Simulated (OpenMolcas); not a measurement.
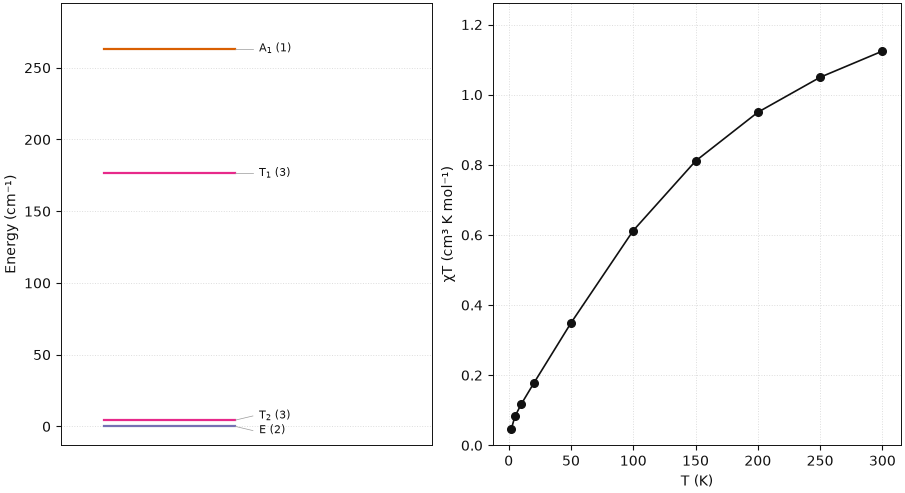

Levels of a 3d ion of charge +2 as a dopant in NaCl, a cluster with its 6 nearest Cl⁻ at 2.749 Å (octahedron) embedded in model potentials and point charges; the geometry was set, not optimised. Labels give the representation in O, Td, D4 or D3 as the site allows (double group for half-integer spin) where it could be assigned and, in brackets, the degeneracy; spin-free states, where drawn, share the zero of the spin-orbit levels. Computed with OpenMolcas: state-averaged SS-CASPT2, IPEA shift 0.25, imaginary shift 0.1 hartree, the open shell active, basis ANO-RCC-VDZP on all atoms, DKH2 scalar Hamiltonian, spin-orbit coupling by RASSI with atomic mean-field integrals. Powder susceptibility by Van Vleck's formula.

> Which ion is the dopant?

Ti²⁺ (3d²). The ground level is E, doubly degenerate, 100 % from states of spin multiplicity 3. Its principal g values are all close to zero. The next level lies at 4.4 cm⁻¹ (T₂). χT is 0.0453 cm³ K mol⁻¹ at 2 K and 1.12 at 300 K, an effective moment of 3.00 μB.

Note: the geometry is set by hand, with no relaxation and no charge compensation.

The OpenMolcas run behind this (19 atoms in its input) took 89 s on one thread of Arm Neoverse V2. The command was `OMP_NUM_THREADS=1 MOLCAS_MEM=2457 MOLCAS_PROJECT=a pymolcas a.inp > a.log`. The host was shared with other jobs, which can slow a run.
